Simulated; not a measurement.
# ZnH$_{3}$ClO: molecular dynamics (part 1 of 4)

- system: ZnH$_{3}$ClO
- method: RKS LDA/def2-mTZVP

It belongs to a series of runs on one base structure; here: dynamics from the highest image of the converged band. Figures and captions count atoms from 1; the log counts them from 0 in places.

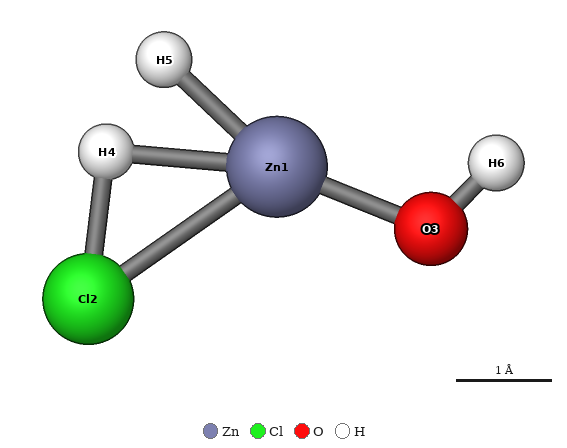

*The input geometry (ball-and-stick view, seen on its broad side; atoms are numbered from 1 in the order of the input). Sticks mark near contacts.*

### The input
```yaml
crystal:
  periodic: [false, false, false]
  atoms:
    - { symbol: Zn, position_ang: [-0.143072, 0.086957, 0.12806] }
    - { symbol: Cl, position_ang: [1.500245, -0.921955, -1.34611] }
    - { symbol: O, position_ang: [-1.566461, -0.765752, 0.705574] }
    - { symbol: H, position_ang: [1.405778, 0.500273, -0.709456] }
    - { symbol: H, position_ang: [0.92778, 1.318791, -0.068315] }
    - { symbol: H, position_ang: [-2.124272, -0.218314, 1.290346] }
basis:
  gaussian: { orbitals: def2-mTZVP }
hamiltonian:
  xc: lda
md:
  timestep: 0.5
  n_steps: 200
  ensemble: nve
  temperature: 100.0
  initial_velocities: maxwell_boltzmann
  seed: 8184
```

Hardware: 2 threads of Arm Neoverse V1, 24 GiB of memory available, shared host.

Launch command:
```bash
dft run input.yaml --threads 2 --pin off --max-ram 3072MiB --backend cpu --events-out ev --progress --plain --runs-dir out
```

### What the program printed
```
Engine: dft, aarch64-unknown-linux-gnu
Functional definition: SPW92
  exchange = slater_x
  correlation = pw_c
891 factors; their error is unknown
mean field evaluation 1: about -62893.6080 eV, gradient 9.3e1 eV
mean field evaluation 2: about -62759.0494 eV, gradient 2.5e2 eV
mean field evaluation 4: about -62901.7346 eV, gradient 4.7e1 eV
mean field evaluation 8: about -62904.7379 eV, gradient 4.3e-1 eV
mean field evaluation 16: about -62904.7240 eV, gradient 6.2e-4 eV
mean field -62904.72403356 eV, -2311.7059698801 hartree, gradient 8.3e-5 eV, S^2 0.000000; 0 other end points of the search recorded, 0 dependent functions left out
the calculation of the forces begins
reference -62904.72406906 eV, -2311.7059711847 hartree; 29, 29 occupied and 59, 59 virtual orbitals, 891 factors
md step     0: t =     0.00 fs  T =   100.0 K  F+E_penalty+E_count = -62904.72403356 eV  E_kin = 0.051704 eV  conserved = -62904.67232956 eV  (28 SCF iters)
these checks for a lower state are left out or cut short: starts, cluster_reference, orbital_swaps, neighbouring_geometries, increment
891 factors; their error is unknown
mean field -62904.72237293 eV, -2311.7059088528 hartree, gradient 2.1e-5 eV, S^2 0.000000; 0 other end points of the search recorded, 0 dependent functions left out
the calculation of the forces begins
reference -62904.72240846 eV, -2311.7059101585 hartree; 29, 29 occupied and 59, 59 virtual orbitals, 891 factors
md step     1: t =     0.50 fs  T =    96.9 K  F+E_penalty+E_count = -62904.72237293 eV  E_kin = 0.050091 eV  conserved = -62904.67228166 eV  (30 SCF iters)
[... from here on the SCF iterations and repeated set-up lines of each step are left out, up to the last step ...]
md step     2: t =     1.00 fs  T =    88.6 K  F+E_penalty+E_count = -62904.71800497 eV  E_kin = 0.045827 eV  conserved = -62904.67217757 eV  (30 SCF iters)
md step     3: t =     1.50 fs  T =    78.3 K  F+E_penalty+E_count = -62904.71252964 eV  E_kin = 0.040466 eV  conserved = -62904.67206339 eV  (30 SCF iters)
md step     4: t =     2.00 fs  T =    69.1 K  F+E_penalty+E_count = -62904.70772615 eV  E_kin = 0.035745 eV  conserved = -62904.67198113 eV  (30 SCF iters)
md step     5: t =     2.50 fs  T =    63.7 K  F+E_penalty+E_count = -62904.70488519 eV  E_kin = 0.032928 eV  conserved = -62904.67195675 eV  (29 SCF iters)
md step     6: t =     3.00 fs  T =    62.7 K  F+E_penalty+E_count = -62904.70439085 eV  E_kin = 0.032396 eV  conserved = -62904.67199504 eV  (30 SCF iters)
md step     7: t =     3.50 fs  T =    64.9 K  F+E_penalty+E_count = -62904.70564019 eV  E_kin = 0.033561 eV  conserved = -62904.67207957 eV  (30 SCF iters)
md step     8: t =     4.00 fs  T =    68.0 K  F+E_penalty+E_count = -62904.70731066 eV  E_kin = 0.035135 eV  conserved = -62904.67217521 eV  (30 SCF iters)
md step     9: t =     4.50 fs  T =    69.0 K  F+E_penalty+E_count = -62904.70792326 eV  E_kin = 0.035686 eV  conserved = -62904.67223698 eV  (30 SCF iters)
md step    10: t =     5.00 fs  T =    66.4 K  F+E_penalty+E_count = -62904.70654753 eV  E_kin = 0.034320 eV  conserved = -62904.67222758 eV  (30 SCF iters)
md step    11: t =     5.50 fs  T =    60.4 K  F+E_penalty+E_count = -62904.70336575 eV  E_kin = 0.031225 eV  conserved = -62904.67214031 eV  (30 SCF iters)
md step    12: t =     6.00 fs  T =    53.6 K  F+E_penalty+E_count = -62904.69974829 eV  E_kin = 0.027734 eV  conserved = -62904.67201379 eV  (30 SCF iters)
md step    13: t =     6.50 fs  T =    49.8 K  F+E_penalty+E_count = -62904.69764328 eV  E_kin = 0.025725 eV  conserved = -62904.67191853 eV  (30 SCF iters)
md step    14: t =     7.00 fs  T =    51.4 K  F+E_penalty+E_count = -62904.69850198 eV  E_kin = 0.026587 eV  conserved = -62904.67191484 eV  (29 SCF iters)
md step    15: t =     7.50 fs  T =    58.7 K  F+E_penalty+E_count = -62904.70237653 eV  E_kin = 0.030367 eV  conserved = -62904.67200931 eV  (29 SCF iters)
md step    16: t =     8.00 fs  T =    69.0 K  F+E_penalty+E_count = -62904.70782015 eV  E_kin = 0.035670 eV  conserved = -62904.67214998 eV  (28 SCF iters)
md step    17: t =     8.50 fs  T =    78.1 K  F+E_penalty+E_count = -62904.71266618 eV  E_kin = 0.040403 eV  conserved = -62904.67226325 eV  (28 SCF iters)
md step    18: t =     9.00 fs  T =    82.9 K  F+E_penalty+E_count = -62904.71514564 eV  E_kin = 0.042846 eV  conserved = -62904.67230000 eV  (28 SCF iters)
md step    19: t =     9.50 fs  T =    82.0 K  F+E_penalty+E_count = -62904.71465573 eV  E_kin = 0.042400 eV  conserved = -62904.67225609 eV  (29 SCF iters)
md step    20: t =    10.00 fs  T =    76.8 K  F+E_penalty+E_count = -62904.71184977 eV  E_kin = 0.039687 eV  conserved = -62904.67216312 eV  (29 SCF iters)
md step    21: t =    10.50 fs  T =    69.8 K  F+E_penalty+E_count = -62904.70816697 eV  E_kin = 0.036101 eV  conserved = -62904.67206567 eV  (29 SCF iters)
md step    22: t =    11.00 fs  T =    64.1 K  F+E_penalty+E_count = -62904.70513825 eV  E_kin = 0.033136 eV  conserved = -62904.67200211 eV  (29 SCF iters)
md step    23: t =    11.50 fs  T =    61.5 K  F+E_penalty+E_count = -62904.70377360 eV  E_kin = 0.031780 eV  conserved = -62904.67199402 eV  (29 SCF iters)
md step    24: t =    12.00 fs  T =    62.2 K  F+E_penalty+E_count = -62904.70421066 eV  E_kin = 0.032168 eV  conserved = -62904.67204277 eV  (30 SCF iters)
md step    25: t =    12.50 fs  T =    64.9 K  F+E_penalty+E_count = -62904.70569373 eV  E_kin = 0.033565 eV  conserved = -62904.67212906 eV  (31 SCF iters)
md step    26: t =    13.00 fs  T =    67.1 K  F+E_penalty+E_count = -62904.70688632 eV  E_kin = 0.034670 eV  conserved = -62904.67221650 eV  (30 SCF iters)
md step    27: t =    13.50 fs  T =    66.1 K  F+E_penalty+E_count = -62904.70645229 eV  E_kin = 0.034191 eV  conserved = -62904.67226136 eV  (28 SCF iters)
md step    28: t =    14.00 fs  T =    60.9 K  F+E_penalty+E_count = -62904.70373900 eV  E_kin = 0.031508 eV  conserved = -62904.67223075 eV  (29 SCF iters)
md step    29: t =    14.50 fs  T =    52.5 K  F+E_penalty+E_count = -62904.69926921 eV  E_kin = 0.027144 eV  conserved = -62904.67212530 eV  (29 SCF iters)
md step    30: t =    15.00 fs  T =    43.9 K  F+E_penalty+E_count = -62904.69470410 eV  E_kin = 0.022714 eV  conserved = -62904.67199041 eV  (30 SCF iters)
md step    31: t =    15.50 fs  T =    39.1 K  F+E_penalty+E_count = -62904.69212917 eV  E_kin = 0.020230 eV  conserved = -62904.67189885 eV  (30 SCF iters)
md step    32: t =    16.00 fs  T =    40.7 K  F+E_penalty+E_count = -62904.69294815 eV  E_kin = 0.021042 eV  conserved = -62904.67190586 eV  (30 SCF iters)
md step    33: t =    16.50 fs  T =    48.4 K  F+E_penalty+E_count = -62904.69705369 eV  E_kin = 0.025044 eV  conserved = -62904.67200966 eV  (30 SCF iters)
md step    34: t =    17.00 fs  T =    59.4 K  F+E_penalty+E_count = -62904.70285383 eV  E_kin = 0.030701 eV  conserved = -62904.67215233 eV  (29 SCF iters)
md step    35: t =    17.50 fs  T =    69.4 K  F+E_penalty+E_count = -62904.70814179 eV  E_kin = 0.035881 eV  conserved = -62904.67226039 eV  (29 SCF iters)
md step    36: t =    18.00 fs  T =    75.3 K  F+E_penalty+E_count = -62904.71121566 eV  E_kin = 0.038927 eV  conserved = -62904.67228899 eV  (29 SCF iters)
md step    37: t =    18.50 fs  T =    76.1 K  F+E_penalty+E_count = -62904.71158354 eV  E_kin = 0.039345 eV  conserved = -62904.67223878 eV  (30 SCF iters)
md step    38: t =    19.00 fs  T =    73.2 K  F+E_penalty+E_count = -62904.70998160 eV  E_kin = 0.037838 eV  conserved = -62904.67214393 eV  (30 SCF iters)
md step    39: t =    19.50 fs  T =    69.3 K  F+E_penalty+E_count = -62904.70786290 eV  E_kin = 0.035814 eV  conserved = -62904.67204933 eV  (29 SCF iters)
md step    40: t =    20.00 fs  T =    67.1 K  F+E_penalty+E_count = -62904.70669759 eV  E_kin = 0.034705 eV  conserved = -62904.67199215 eV  (30 SCF iters)
md step    41: t =    20.50 fs  T =    68.4 K  F+E_penalty+E_count = -62904.70737762 eV  E_kin = 0.035385 eV  conserved = -62904.67199260 eV  (30 SCF iters)
md step    42: t =    21.00 fs  T =    73.2 K  F+E_penalty+E_count = -62904.70989096 eV  E_kin = 0.037841 eV  conserved = -62904.67205017 eV  (30 SCF iters)
md step    43: t =    21.50 fs  T =    79.7 K  F+E_penalty+E_count = -62904.71333128 eV  E_kin = 0.041188 eV  conserved = -62904.67214371 eV  (30 SCF iters)
md step    44: t =    22.00 fs  T =    85.1 K  F+E_penalty+E_count = -62904.71624121 eV  E_kin = 0.044006 eV  conserved = -62904.67223524 eV  (29 SCF iters)
md step    45: t =    22.50 fs  T =    86.9 K  F+E_penalty+E_count = -62904.71721869 eV  E_kin = 0.044938 eV  conserved = -62904.67228044 eV  (29 SCF iters)
md step    46: t =    23.00 fs  T =    83.9 K  F+E_penalty+E_count = -62904.71560585 eV  E_kin = 0.043358 eV  conserved = -62904.67224800 eV  (29 SCF iters)
md step    47: t =    23.50 fs  T =    77.0 K  F+E_penalty+E_count = -62904.71195461 eV  E_kin = 0.039813 eV  conserved = -62904.67214185 eV  (30 SCF iters)
md step    48: t =    24.00 fs  T =    69.5 K  F+E_penalty+E_count = -62904.70793702 eV  E_kin = 0.035927 eV  conserved = -62904.67201040 eV  (29 SCF iters)
md step    49: t =    24.50 fs  T =    65.1 K  F+E_penalty+E_count = -62904.70558637 eV  E_kin = 0.033661 eV  conserved = -62904.67192573 eV  (30 SCF iters)
md step    50: t =    25.00 fs  T =    66.3 K  F+E_penalty+E_count = -62904.70620149 eV  E_kin = 0.034264 eV  conserved = -62904.67193797 eV  (23 SCF iters)
md step    51: t =    25.50 fs  T =    72.6 K  F+E_penalty+E_count = -62904.70959410 eV  E_kin = 0.037555 eV  conserved = -62904.67203913 eV  (30 SCF iters)
md step    52: t =    26.00 fs  T =    81.3 K  F+E_penalty+E_count = -62904.71420870 eV  E_kin = 0.042040 eV  conserved = -62904.67216888 eV  (30 SCF iters)
md step    53: t =    26.50 fs  T =    88.5 K  F+E_penalty+E_count = -62904.71803001 eV  E_kin = 0.045773 eV  conserved = -62904.67225703 eV  (30 SCF iters)
md step    54: t =    27.00 fs  T =    91.7 K  F+E_penalty+E_count = -62904.71965523 eV  E_kin = 0.047390 eV  conserved = -62904.67226546 eV  (30 SCF iters)
md step    55: t =    27.50 fs  T =    90.3 K  F+E_penalty+E_count = -62904.71890125 eV  E_kin = 0.046701 eV  conserved = -62904.67220068 eV  (30 SCF iters)
md step    56: t =    28.00 fs  T =    86.3 K  F+E_penalty+E_count = -62904.71673234 eV  E_kin = 0.044633 eV  conserved = -62904.67209972 eV  (30 SCF iters)
md step    57: t =    28.50 fs  T =    82.6 K  F+E_penalty+E_count = -62904.71470105 eV  E_kin = 0.042694 eV  conserved = -62904.67200750 eV  (30 SCF iters)
md step    58: t =    29.00 fs  T =    81.8 K  F+E_penalty+E_count = -62904.71424551 eV  E_kin = 0.042286 eV  conserved = -62904.67195934 eV  (24 SCF iters)
md step    59: t =    29.50 fs  T =    85.4 K  F+E_penalty+E_count = -62904.71612311 eV  E_kin = 0.044151 eV  conserved = -62904.67197258 eV  (24 SCF iters)
md step    60: t =    30.00 fs  T =    93.0 K  F+E_penalty+E_count = -62904.72013060 eV  E_kin = 0.048087 eV  conserved = -62904.67204336 eV  (29 SCF iters)
md step    61: t =    30.50 fs  T =   102.5 K  F+E_penalty+E_count = -62904.72516629 eV  E_kin = 0.053019 eV  conserved = -62904.67214736 eV  (30 SCF iters)
md step    62: t =    31.00 fs  T =   111.0 K  F+E_penalty+E_count = -62904.72962348 eV  E_kin = 0.057379 eV  conserved = -62904.67224417 eV  (30 SCF iters)
md step    63: t =    31.50 fs  T =   115.6 K  F+E_penalty+E_count = -62904.73203316 eV  E_kin = 0.059744 eV  conserved = -62904.67228896 eV  (30 SCF iters)
md step    64: t =    32.00 fs  T =   115.1 K  F+E_penalty+E_count = -62904.73175885 eV  E_kin = 0.059506 eV  conserved = -62904.67225264 eV  (30 SCF iters)
md step    65: t =    32.50 fs  T =   110.8 K  F+E_penalty+E_count = -62904.72942348 eV  E_kin = 0.057279 eV  conserved = -62904.67214427 eV  (29 SCF iters)
md step    66: t =    33.00 fs  T =   105.8 K  F+E_penalty+E_count = -62904.72674156 eV  E_kin = 0.054724 eV  conserved = -62904.67201736 eV  (28 SCF iters)
md step    67: t =    33.50 fs  T =   103.9 K  F+E_penalty+E_count = -62904.72568501 eV  E_kin = 0.053740 eV  conserved = -62904.67194500 eV  (30 SCF iters)
md step    68: t =    34.00 fs  T =   107.2 K  F+E_penalty+E_count = -62904.72737540 eV  E_kin = 0.055403 eV  conserved = -62904.67197207 eV  (29 SCF iters)
md step    69: t =    34.50 fs  T =   114.7 K  F+E_penalty+E_count = -62904.73141091 eV  E_kin = 0.059329 eV  conserved = -62904.67208215 eV  (29 SCF iters)
md step    70: t =    35.00 fs  T =   123.6 K  F+E_penalty+E_count = -62904.73611261 eV  E_kin = 0.063903 eV  conserved = -62904.67220918 eV  (29 SCF iters)
md step    71: t =    35.50 fs  T =   130.0 K  F+E_penalty+E_count = -62904.73951970 eV  E_kin = 0.067236 eV  conserved = -62904.67228320 eV  (29 SCF iters)
md step    72: t =    36.00 fs  T =   131.9 K  F+E_penalty+E_count = -62904.74045983 eV  E_kin = 0.068189 eV  conserved = -62904.67227109 eV  (29 SCF iters)
md step    73: t =    36.50 fs  T =   129.4 K  F+E_penalty+E_count = -62904.73908017 eV  E_kin = 0.066894 eV  conserved = -62904.67218572 eV  (29 SCF iters)
md step    74: t =    37.00 fs  T =   125.0 K  F+E_penalty+E_count = -62904.73667547 eV  E_kin = 0.064606 eV  conserved = -62904.67206947 eV  (30 SCF iters)
md step    75: t =    37.50 fs  T =   122.0 K  F+E_penalty+E_count = -62904.73504486 eV  E_kin = 0.063075 eV  conserved = -62904.67197017 eV  (30 SCF iters)
md step    76: t =    38.00 fs  T =   123.4 K  F+E_penalty+E_count = -62904.73573765 eV  E_kin = 0.063813 eV  conserved = -62904.67192460 eV  (22 SCF iters)
md step    77: t =    38.50 fs  T =   130.6 K  F+E_penalty+E_count = -62904.73946642 eV  E_kin = 0.067517 eV  conserved = -62904.67194920 eV  (22 SCF iters)
md step    78: t =    39.00 fs  T =   142.7 K  F+E_penalty+E_count = -62904.74584214 eV  E_kin = 0.073805 eV  conserved = -62904.67203716 eV  (28 SCF iters)
md step    79: t =    39.50 fs  T =   157.3 K  F+E_penalty+E_count = -62904.75348610 eV  E_kin = 0.081327 eV  conserved = -62904.67215914 eV  (29 SCF iters)
md step    80: t =    40.00 fs  T =   170.7 K  F+E_penalty+E_count = -62904.76050243 eV  E_kin = 0.088233 eV  conserved = -62904.67226924 eV  (30 SCF iters)
md step    81: t =    40.50 fs  T =   179.6 K  F+E_penalty+E_count = -62904.76520457 eV  E_kin = 0.092885 eV  conserved = -62904.67231917 eV  (29 SCF iters)
md step    82: t =    41.00 fs  T =   182.9 K  F+E_penalty+E_count = -62904.76685859 eV  E_kin = 0.094577 eV  conserved = -62904.67228142 eV  (28 SCF iters)
md step    83: t =    41.50 fs  T =   181.6 K  F+E_penalty+E_count = -62904.76608612 eV  E_kin = 0.093915 eV  conserved = -62904.67217077 eV  (29 SCF iters)
md step    84: t =    42.00 fs  T =   179.0 K  F+E_penalty+E_count = -62904.76460816 eV  E_kin = 0.092561 eV  conserved = -62904.67204686 eV  (29 SCF iters)
md step    85: t =    42.50 fs  T =   178.6 K  F+E_penalty+E_count = -62904.76432362 eV  E_kin = 0.092341 eV  conserved = -62904.67198273 eV  (29 SCF iters)
md step    86: t =    43.00 fs  T =   182.2 K  F+E_penalty+E_count = -62904.76620609 eV  E_kin = 0.094190 eV  conserved = -62904.67201565 eV  (29 SCF iters)
md step    87: t =    43.50 fs  T =   188.8 K  F+E_penalty+E_count = -62904.76974622 eV  E_kin = 0.097626 eV  conserved = -62904.67212001 eV  (29 SCF iters)
md step    88: t =    44.00 fs  T =   195.5 K  F+E_penalty+E_count = -62904.77333430 eV  E_kin = 0.101107 eV  conserved = -62904.67222736 eV  (29 SCF iters)
md step    89: t =    44.50 fs  T =   199.2 K  F+E_penalty+E_count = -62904.77529185 eV  E_kin = 0.103017 eV  conserved = -62904.67227446 eV  (30 SCF iters)
md step    90: t =    45.00 fs  T =   198.4 K  F+E_penalty+E_count = -62904.77484441 eV  E_kin = 0.102606 eV  conserved = -62904.67223879 eV  (30 SCF iters)
md step    91: t =    45.50 fs  T =   194.1 K  F+E_penalty+E_count = -62904.77249393 eV  E_kin = 0.100353 eV  conserved = -62904.67214116 eV  (30 SCF iters)
md step    92: t =    46.00 fs  T =   189.0 K  F+E_penalty+E_count = -62904.76972349 eV  E_kin = 0.097698 eV  conserved = -62904.67202580 eV  (30 SCF iters)
md step    93: t =    46.50 fs  T =   186.4 K  F+E_penalty+E_count = -62904.76831807 eV  E_kin = 0.096380 eV  conserved = -62904.67193794 eV  (30 SCF iters)
md step    94: t =    47.00 fs  T =   189.0 K  F+E_penalty+E_count = -62904.76965066 eV  E_kin = 0.097742 eV  conserved = -62904.67190861 eV  (23 SCF iters)
md step    95: t =    47.50 fs  T =   197.7 K  F+E_penalty+E_count = -62904.77418071 eV  E_kin = 0.102232 eV  conserved = -62904.67194853 eV  (24 SCF iters)
md step    96: t =    48.00 fs  T =   211.3 K  F+E_penalty+E_count = -62904.78128077 eV  E_kin = 0.109234 eV  conserved = -62904.67204630 eV  (30 SCF iters)
md step    97: t =    48.50 fs  T =   226.8 K  F+E_penalty+E_count = -62904.78942303 eV  E_kin = 0.117253 eV  conserved = -62904.67217001 eV  (29 SCF iters)
md step    98: t =    49.00 fs  T =   240.6 K  F+E_penalty+E_count = -62904.79669307 eV  E_kin = 0.124419 eV  conserved = -62904.67227418 eV  (29 SCF iters)
md step    99: t =    49.50 fs  T =   249.9 K  F+E_penalty+E_count = -62904.80151034 eV  E_kin = 0.129196 eV  conserved = -62904.67231462 eV  (29 SCF iters)
md step   100: t =    50.00 fs  T =   253.4 K  F+E_penalty+E_count = -62904.80330694 eV  E_kin = 0.131036 eV  conserved = -62904.67227092 eV  (28 SCF iters)
md step   101: t =    50.50 fs  T =   252.7 K  F+E_penalty+E_count = -62904.80281607 eV  E_kin = 0.130650 eV  conserved = -62904.67216604 eV  (29 SCF iters)
md step   102: t =    51.00 fs  T =   250.7 K  F+E_penalty+E_count = -62904.80169549 eV  E_kin = 0.129633 eV  conserved = -62904.67206227 eV  (28 SCF iters)
md step   103: t =    51.50 fs  T =   250.5 K  F+E_penalty+E_count = -62904.80156939 eV  E_kin = 0.129544 eV  conserved = -62904.67202542 eV  (28 SCF iters)
md step   104: t =    52.00 fs  T =   253.3 K  F+E_penalty+E_count = -62904.80303651 eV  E_kin = 0.130959 eV  conserved = -62904.67207783 eV  (29 SCF iters)
md step   105: t =    52.50 fs  T =   257.5 K  F+E_penalty+E_count = -62904.80533446 eV  E_kin = 0.133154 eV  conserved = -62904.67218060 eV  (30 SCF iters)
md step   106: t =    53.00 fs  T =   260.4 K  F+E_penalty+E_count = -62904.80691615 eV  E_kin = 0.134653 eV  conserved = -62904.67226320 eV  (30 SCF iters)
```

The LDA/def2-mTZVP dynamics run behind this (6 atoms in its input) took 2.6 min of wall time on 2 threads of Arm Neoverse V1. The machine was shared, and the program was a development build.
